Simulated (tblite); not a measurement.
**Frequency calculation of C2H10F2N2Si2**

The run: frequency calculation of C2H10F2N2Si2. Method and program: GFN2-xTB harmonic vibrations, gas phase (tblite 0.8.0).

It belongs to a series of runs on one base structure; here: H on Si replaced by NHCH3.

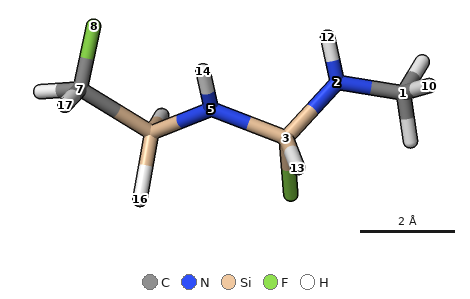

Figure 1. The input geometry (stick view, seen at a tilt; atoms are numbered from 1 in the order of the input).

## Input
```
{"job": {"kind": "ir", "xc": "GFN2-xTB", "basis": "xTB"}, "charge": 0, "multiplicity": 1}
C      3.475339     0.230297     0.024646
N      2.062090     0.091836     0.296771
Si     0.944938    -0.570540    -0.812659
F      1.014106     0.352634    -2.126905
N     -0.650493    -0.424856    -0.175303
Si    -1.949568     0.539042    -0.766816
C     -3.463290    -0.021785     0.266551
F     -3.151045    -0.026728     1.615341
H      3.886671     1.061929     0.597867
H      4.038702    -0.676139     0.270340
H      3.605557     0.438318    -1.033974
H      1.872002     0.006842     1.283253
H      1.191291    -1.917087    -1.316759
H     -0.812635    -0.891210     0.701511
H     -1.737939     1.973240    -0.553344
H     -2.228228     0.227744    -2.168970
H     -3.791080    -1.036361     0.031178
H     -4.315177     0.649141     0.152124
```

The first line tells a small driver script what to run in tblite; the rest is the geometry in Å.

Hardware: 1 CPU thread, shared host.

Run as:
```bash
OMP_NUM_THREADS=1 python <driver script> task.json out
```

## What the program printed
```
mode    cm-1     km/mol
  1     -17.9      2.54
  2      36.1      0.98
  3      45.8      7.22
  4      67.3      0.21
  5     101.2      2.21
  6     136.0      0.85
  7     144.3      1.09
  8     154.4      4.27
  9     214.1      0.78
 10     278.7     20.12
 11     300.1     81.38
 12     310.2     42.68
 13     352.5     35.68
 14     470.8     85.06
 15     505.6     89.32
 16     576.0      2.83
 17     639.2     57.90
 18     674.6     50.79
 19     693.4    147.74
 20     724.9    161.97
 21     734.5    125.06
 22     770.7    182.81
 23     778.8     69.05
 24     832.1    184.39
 25     864.1    300.92
 26    1001.4    230.97
 27    1029.5     97.77
 28    1065.4     38.82
 29    1109.0      3.43
 30    1163.8     83.29
 31    1202.6    424.45
 32    1211.3     28.57
 33    1283.9      0.83
 34    1364.0    107.60
 35    1421.2      1.54
 36    1457.3      2.09
 37    1489.3      4.85
 38    1497.8      3.59
 39    2239.1    356.61
 40    2268.5    201.92
 41    2280.3    325.16
 42    2917.9     78.91
 43    2965.0     47.07
 44    2984.6     36.03
 45    2987.9     46.39
 46    3044.7     21.27
 47    3457.2      8.16
 48    3488.7      2.09
```

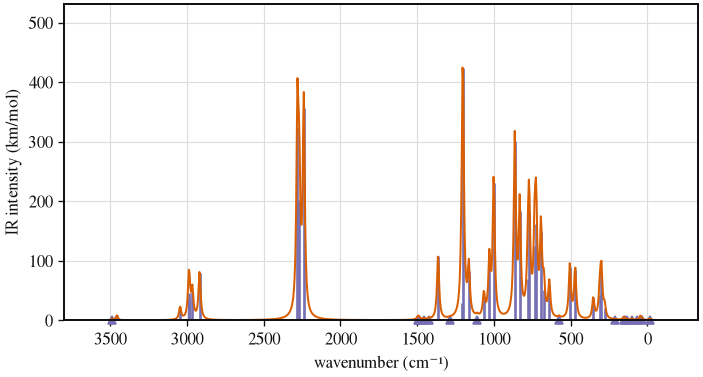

Figure 2. Harmonic infrared spectrum, unscaled: sticks (degenerate modes added up, dark ones marked on the axis) with a Lorentzian envelope of 16 cm⁻¹ full width, scaled to the tallest stick; imaginary modes are drawn at negative wavenumbers. 48 modes from 18i to 3489 cm⁻¹, 1 imaginary beyond 8i (18i cm⁻¹): not a clean minimum; so soft a mode can be a shallow saddle, an incomplete relaxation or noise of the force constants. The strongest line is at 1203 cm⁻¹ (424 km/mol).

## Summary

```tsv
quantity	value
outcome	converged
total energy	−769.4152 eV
zero-point energy	79.1070 kcal/mol
wall time	1.3 s
peak memory	0.18 GiB
```

Hardware used: one thread of Arm Neoverse N1. The machine was shared with other jobs.
